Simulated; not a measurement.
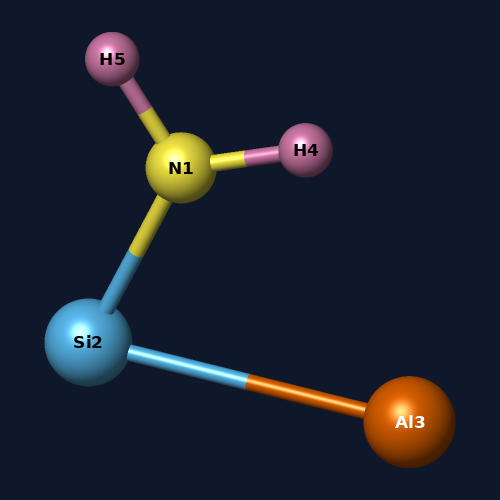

The atoms are numbered. The computed structure is the end point of a PBE0-D4/def2-TZVP optimisation. No frequency run is at hand to confirm it as a minimum.

> What is the geometry at N1?

N1 has 3 neighbours (Si2 at 1.73, H4 at 1.03, H5 at 1.01 Å); the arrangement is trigonal planar.

> What is the geometry at Si2?

Si2 has 2 neighbours (N1 at 1.73, Al3 at 2.59 Å); the arrangement is bent.

Timing: the PBE0-D4/def2-TZVP run behind this (5 atoms in its input) took 43 s on 2 threads of Arm Neoverse V2. The host was shared, so the time is rough. The program was a development build.
